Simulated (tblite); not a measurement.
Geometry relaxation, with input and output: C$_{7}$H$_{12}$BNSi (part 1 of 2)

The run: geometry relaxation of C$_{7}$H$_{12}$BNSi, SMILES C=C[SiH2]CBn1cccc1. Method and program: GFN2-xTB geometry optimisation, gas phase (tblite 0.8.0).

It belongs to a series of runs on one base structure; here: H on B replaced by N-pyrrolyl.

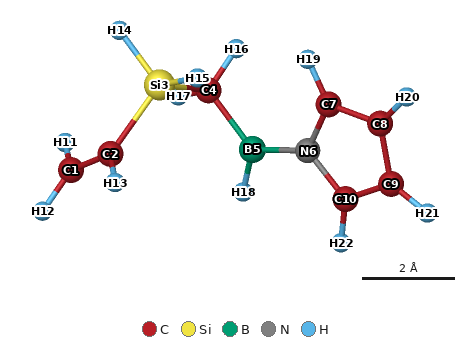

*The input geometry (ball-and-stick view, seen at a tilt; atoms are numbered from 1 in the order of the input).*

**Input**
```
{"job": {"kind": "relax", "xc": "GFN2-xTB", "basis": "xTB"}, "charge": 0, "multiplicity": 1}
C     -3.714900    -0.350300     0.319200
C     -2.712000     0.178700     0.997400
Si    -1.536800     1.378500     0.230600
C     -0.696900     0.605900    -1.253900
B      0.136700    -0.682100    -0.784600
N      1.441200    -0.553700    -0.013800
C      2.087700     0.585400     0.326100
C      3.246000     0.282800     1.028800
C      3.304600    -1.102400     1.105800
C      2.176800    -1.581300     0.459600
H     -3.900000    -0.077700    -0.718500
H     -4.396700    -1.059100     0.798300
H     -2.556100    -0.109500     2.052400
H     -2.298900     2.558100    -0.226000
H     -0.552200     1.813100     1.223300
H     -0.026700     1.336700    -1.718300
H     -1.470500     0.289600    -1.971700
H     -0.245900    -1.757500    -1.112200
H      1.748000     1.584300     0.092300
H      3.963200     0.982500     1.430900
H      4.070000    -1.679800     1.585400
H      1.923100    -2.622700     0.335800
```

The first line tells a small driver script what to run in tblite; the rest is the geometry in Å.

Hardware: 1 CPU thread, shared host.

Run as:
```bash
OMP_NUM_THREADS=1 python <driver script> task.json out
```

**What the program printed**
```
step      E/eV     max force
  0    -733.32306    2.944
  1    -733.52229    0.765
  2    -733.55915    0.576
  3    -733.61044    0.493
  4    -733.62617    0.434
  5    -733.64383    0.326
  6    -733.65417    0.249
  7    -733.66261    0.223
  8    -733.66979    0.186
  9    -733.67293    0.107
 10    -733.67438    0.110
 11    -733.67582    0.102
 12    -733.67761    0.106
 13    -733.67940    0.113
 14    -733.68093    0.113
 15    -733.68221    0.117
 16    -733.68338    0.091
 17    -733.68449    0.092
 18    -733.68547    0.092
 19    -733.68637    0.064
 20    -733.68718    0.074
 21    -733.68785    0.065
 22    -733.68836    0.066
 23    -733.68882    0.053
 24    -733.68935    0.059
 25    -733.68993    0.067
 26    -733.69047    0.054
 27    -733.69092    0.051
 28    -733.69133    0.042
 29    -733.69173    0.055
 30    -733.69207    0.052
 31    -733.69229    0.033
 32    -733.69244    0.025
 33    -733.69259    0.031
 34    -733.69277    0.047
 35    -733.69295    0.043
 36    -733.69310    0.024
 37    -733.69321    0.023
 38    -733.69335    0.033
 39    -733.69354    0.050
 40    -733.69376    0.047
 41    -733.69398    0.031
 42    -733.69420    0.037
 43    -733.69446    0.050
 44    -733.69479    0.052
 45    -733.69510    0.040
 46    -733.69535    0.034
 47    -733.69555    0.040
 48    -733.69576    0.048
 49    -733.69603    0.055
 50    -733.69633    0.043
 51    -733.69664    0.044
 52    -733.69693    0.040
 53    -733.69724    0.055
 54    -733.69752    0.055
 55    -733.69777    0.042
 56    -733.69795    0.031
 57    -733.69809    0.030
 58    -733.69820    0.032
 59    -733.69830    0.028
 60    -733.69840    0.028
 61    -733.69851    0.026
 62    -733.69864    0.027
 63    -733.69877    0.026
 64    -733.69887    0.024
 65    -733.69894    0.022
 66    -733.69902    0.022
 67    -733.69912    0.026
 68    -733.69924    0.028
 69    -733.69936    0.026
 70    -733.69946    0.021
 71    -733.69956    0.022
 72    -733.69967    0.029
 73    -733.69978    0.030
 74    -733.69986    0.018
 75    -733.69991    0.014
 76    -733.69993    0.014
 77    -733.69996    0.016
 78    -733.69999    0.017
 79    -733.70003    0.014
 80    -733.70006    0.012
 81    -733.70009    0.014
 82    -733.70013    0.014
 83    -733.70016    0.013
 84    -733.70020    0.016
 85    -733.70024    0.016
 86    -733.70029    0.018
 87    -733.70034    0.019
 88    -733.70039    0.013
 89    -733.70042    0.015
 90    -733.70046    0.016
 91    -733.70049    0.017
 92    -733.70054    0.014
 93    -733.70058    0.014
 94    -733.70062    0.014
 95    -733.70066    0.017
 96    -733.70072    0.020
 97    -733.70080    0.020
 98    -733.70086    0.015
 99    -733.70091    0.014
100    -733.70095    0.017
101    -733.70101    0.020
102    -733.70108    0.023
103    -733.70116    0.020
104    -733.70126    0.021
105    -733.70140    0.026
106    -733.70162    0.034
107    -733.70185    0.048
108    -733.70206    0.038
109    -733.70224    0.042
110    -733.70245    0.040
111    -733.70267    0.040
112    -733.70299    0.060
113    -733.70329    0.061
114    -733.70368    0.060
115    -733.70349    0.120
116    -733.70416    0.038
117    -733.70436    0.032
118    -733.70487    0.058
119    -733.70513    0.053
120    -733.70555    0.041
121    -733.70590    0.039
122    -733.70634    0.047
123    -733.70510    0.201
124    -733.70691    0.061
125    -733.70729    0.040
126    -733.70583    0.260
127    -733.70897    0.047
128    -733.70948    0.045
129    -733.70984    0.145
130    -733.71060    0.052
131    -733.71095    0.051
132    -733.71302    0.082
133    -733.71392    0.121
134    -733.71542    0.070
135    -733.71698    0.092
136    -733.71740    0.165
137    -733.71804    0.111
138    -733.71868    0.069
139    -733.71907    0.065
140    -733.71952    0.088
141    -733.71990    0.071
142    -733.72021    0.039
143    -733.72045    0.029
144    -733.72063    0.033
145    -733.72083    0.031
146    -733.72101    0.025
147    -733.72112    0.038
148    -733.72120    0.037
149    -733.72127    0.043
150    -733.72136    0.019
151    -733.72144    0.020
152    -733.72152    0.022
153    -733.72160    0.026
154    -733.72169    0.024
155    -733.72182    0.023
156    -733.72197    0.037
157    -733.72214    0.044
158    -733.72232    0.052
159    -733.72245    0.027
160    -733.72255    0.038
161    -733.72266    0.026
162    -733.72284    0.032
163    -733.72298    0.026
164    -733.72313    0.024
165    -733.72321    0.022
166    -733.72329    0.021
167    -733.72337    0.013
168    -733.72344    0.023
169    -733.72348    0.014
170    -733.72351    0.011
171    -733.72354    0.010
```

**Trajectory as extended XYZ (Å, eV, eV/Å), 10 of the 172 frames kept, from step=0 to step=171**
```
22
Properties=species:S:1:pos:R:3:forces:R:3 step=0 energy=-733.32306
C    -3.7149   -0.3503    0.3192   -0.4510  -0.3250   0.1840
C    -2.7120    0.1787    0.9974   -0.1420  -0.5310   0.8370
Si   -1.5368    1.3785    0.2306    0.1420   1.1380   0.2660
C    -0.6969    0.6059   -1.2539    0.9660  -1.2910  -0.3560
B     0.1367   -0.6821   -0.7846    1.2520   0.5890   0.3820
N     1.4412   -0.5537   -0.0138   -2.5270  -0.0820  -1.5090
C     2.0877    0.5854    0.3261    1.1640   1.1080   0.7180
C     3.2460    0.2828    1.0288   -0.7820   1.0760  -0.5400
C     3.3046   -1.1024    1.1058   -0.7210  -1.0400  -0.3150
C     2.1768   -1.5813    0.4596    1.3370  -0.9940   0.7490
H    -3.9000   -0.0777   -0.7185   -0.0410  -0.2080   0.3810
H    -4.3967   -1.0591    0.7983    0.1460   0.2510  -0.4300
H    -2.5561   -0.1095    2.0524   -0.1880   0.1060  -0.6280
H    -2.2989    2.5581   -0.2260    0.0430  -0.0090  -0.0180
H    -0.5522    1.8131    1.2233    0.0300   0.0280   0.0860
H    -0.0267    1.3367   -1.7183   -0.3230  -0.0770   0.0280
H    -1.4705    0.2896   -1.9717    0.3940   0.3030   0.1310
H    -0.2459   -1.7575   -1.1122    0.2900   0.2600   0.4050
H     1.7480    1.5843    0.0923   -0.1400  -0.3660  -0.0990
H     3.9632    0.9825    1.4309   -0.2120  -0.0980  -0.1350
H     4.0700   -1.6798    1.5854   -0.0360  -0.1010  -0.0270
H     1.9231   -2.6227    0.3358   -0.2010   0.2620  -0.1100
22
Properties=species:S:1:pos:R:3:forces:R:3 step=19 energy=-733.68637
C    -3.7401   -0.3710    0.3440   -0.0390  -0.0270  -0.0170
C    -2.7237    0.1631    1.0014   -0.0110   0.0160   0.0330
Si   -1.5187    1.3985    0.2492    0.0290  -0.0240  -0.0510
C    -0.6108    0.5757   -1.2287    0.0290   0.0220  -0.0110
B     0.2042   -0.6735   -0.7743   -0.0170   0.0250   0.0560
N     1.4312   -0.5385   -0.0655    0.0100  -0.0140   0.0080
C     2.0909    0.6167    0.2977    0.0300  -0.0210  -0.0110
C     3.2110    0.3019    0.9995   -0.0100  -0.0270   0.0020
C     3.2642   -1.1177    1.0838   -0.0230   0.0130   0.0130
C     2.1720   -1.5906    0.4309    0.0360  -0.0050  -0.0100
H    -3.9441   -0.1189   -0.6839   -0.0090  -0.0010  -0.0200
H    -4.4171   -1.0819    0.7918   -0.0230  -0.0210   0.0120
H    -2.5785   -0.1254    2.0349    0.0200  -0.0100   0.0200
H    -2.2389    2.5680   -0.2732   -0.0390   0.0370  -0.0230
H    -0.5832    1.8481    1.2879    0.0090  -0.0200   0.0120
H     0.0210    1.3462   -1.6680    0.0110   0.0280  -0.0050
H    -1.3629    0.3182   -1.9746    0.0130   0.0220   0.0190
H    -0.1851   -1.7670   -0.9510   -0.0150   0.0150   0.0090
H     1.7067    1.5795    0.0228    0.0210  -0.0310   0.0000
H     3.9238    0.9873    1.4185   -0.0290  -0.0200  -0.0310
H     4.0216   -1.6992    1.5747   -0.0220   0.0350  -0.0190
H     1.8463   -2.5999    0.2689    0.0290   0.0080   0.0150
22
Properties=species:S:1:pos:R:3:forces:R:3 step=38 energy=-733.69335
C    -3.7637   -0.3869    0.3459   -0.0130  -0.0040  -0.0050
C    -2.7416    0.1575    0.9872    0.0000  -0.0140   0.0040
Si   -1.5364    1.3967    0.2369   -0.0110   0.0310   0.0010
C    -0.5823    0.6044   -1.2273    0.0000   0.0030   0.0060
B     0.1953   -0.6597   -0.7505    0.0210   0.0040   0.0020
N     1.4432   -0.5494   -0.0743    0.0040   0.0090   0.0230
C     2.1097    0.6060    0.2742    0.0070   0.0020   0.0050
C     3.2234    0.2962    0.9864    0.0090  -0.0060  -0.0120
C     3.2712   -1.1214    1.0855    0.0030   0.0020  -0.0070
C     2.1817   -1.5992    0.4319   -0.0060   0.0050   0.0110
H    -3.9879   -0.1417   -0.6796    0.0060   0.0070  -0.0150
H    -4.4286   -1.1008    0.8082   -0.0110  -0.0080   0.0060
H    -2.5798   -0.1310    2.0188    0.0080  -0.0090   0.0150
H    -2.2635    2.5660   -0.2860    0.0030  -0.0120   0.0000
H    -0.6113    1.8323    1.2944   -0.0150  -0.0020  -0.0200
H     0.0628    1.3831   -1.6317    0.0170  -0.0050  -0.0010
H    -1.3110    0.3632   -2.0001   -0.0130   0.0050   0.0040
H    -0.2462   -1.7389   -0.8838    0.0040  -0.0050  -0.0010
H     1.7289    1.5664   -0.0109    0.0150  -0.0040   0.0050
H     3.9358    0.9847    1.3989   -0.0070  -0.0090  -0.0140
H     4.0283   -1.6964    1.5828   -0.0100   0.0010  -0.0080
H     1.8617   -2.6114    0.2799   -0.0110   0.0080   0.0020
22
Properties=species:S:1:pos:R:3:forces:R:3 step=57 energy=-733.69809
C    -3.7949   -0.4083    0.3355    0.0090  -0.0010   0.0020
C    -2.7604    0.1241    0.9675    0.0060  -0.0080  -0.0040
Si   -1.5863    1.3973    0.2232   -0.0120   0.0250   0.0120
C    -0.5620    0.6398   -1.2104    0.0040  -0.0040   0.0010
B     0.1936   -0.6257   -0.7087    0.0100  -0.0100   0.0160
N     1.4393   -0.5281   -0.0274    0.0210   0.0000  -0.0120
C     2.1579    0.6103    0.2691    0.0070   0.0000   0.0010
C     3.2896    0.2757    0.9405    0.0010  -0.0070   0.0080
C     3.2894   -1.1396    1.0747    0.0080  -0.0080  -0.0100
C     2.1577   -1.5917    0.4775   -0.0010   0.0010   0.0050
H    -4.0382   -0.1389   -0.6798   -0.0130   0.0070   0.0020
H    -4.4477   -1.1354    0.7950   -0.0010  -0.0100  -0.0090
H    -2.5704   -0.1903    1.9870   -0.0030  -0.0070   0.0050
H    -2.3549    2.5254   -0.3284    0.0120   0.0020   0.0070
H    -0.6906    1.8721    1.2883   -0.0150   0.0150  -0.0060
H     0.0992    1.4271   -1.5684    0.0000   0.0070  -0.0190
H    -1.2535    0.4085   -2.0190   -0.0120  -0.0010  -0.0030
H    -0.2628   -1.7002   -0.8275   -0.0110  -0.0060  -0.0040
H     1.8011    1.5781   -0.0219    0.0020  -0.0050   0.0020
H     4.0453    0.9454    1.3034   -0.0110   0.0000  -0.0040
H     4.0446   -1.7322    1.5529    0.0010   0.0040   0.0060
H     1.7936   -2.5940    0.3635   -0.0010   0.0050   0.0040
22
Properties=species:S:1:pos:R:3:forces:R:3 step=76 energy=-733.69993
C    -3.8075   -0.4174    0.3217    0.0020   0.0010   0.0000
C    -2.7645    0.1069    0.9469   -0.0020   0.0000   0.0010
Si   -1.6195    1.4177    0.2206   -0.0050  -0.0080   0.0040
C    -0.5587    0.6582   -1.1865   -0.0010  -0.0020  -0.0040
B     0.1910   -0.6080   -0.6741    0.0030   0.0010   0.0020
N     1.4488   -0.5228   -0.0135    0.0060  -0.0010  -0.0030
C     2.1922    0.6060    0.2567    0.0020   0.0000   0.0060
C     3.3269    0.2599    0.9173    0.0020  -0.0020   0.0010
C     3.3035   -1.1532    1.0712   -0.0030  -0.0010   0.0000
C     2.1547   -1.5921    0.4975   -0.0010  -0.0040  -0.0010
H    -4.0879   -0.1099   -0.6733    0.0030   0.0120   0.0070
H    -4.4336   -1.1766    0.7669    0.0040   0.0010  -0.0030
H    -2.5417   -0.2480    1.9467    0.0030  -0.0020  -0.0060
H    -2.4013    2.5228   -0.3563   -0.0050  -0.0030  -0.0020
H    -0.7609    1.9347    1.2956    0.0070  -0.0020   0.0010
H     0.1012    1.4462   -1.5457    0.0060  -0.0020   0.0000
H    -1.2419    0.4176   -2.0001   -0.0030  -0.0030  -0.0070
H    -0.2833   -1.6770   -0.7761   -0.0030   0.0010   0.0040
H     1.8479    1.5757   -0.0431    0.0010  -0.0010   0.0050
H     4.0995    0.9204    1.2604   -0.0050   0.0070  -0.0030
H     4.0535   -1.7529    1.5492   -0.0010   0.0080  -0.0010
H     1.7711   -2.5891    0.4050   -0.0080  -0.0010  -0.0020
```

The GFN2-xTB geometry optimisation behind this (22 atoms in its input) needed 1.4 s of wall time on one thread of Arm Neoverse V2, with a peak memory of 0.18 GiB. The machine was shared with other jobs, which can slow a run.
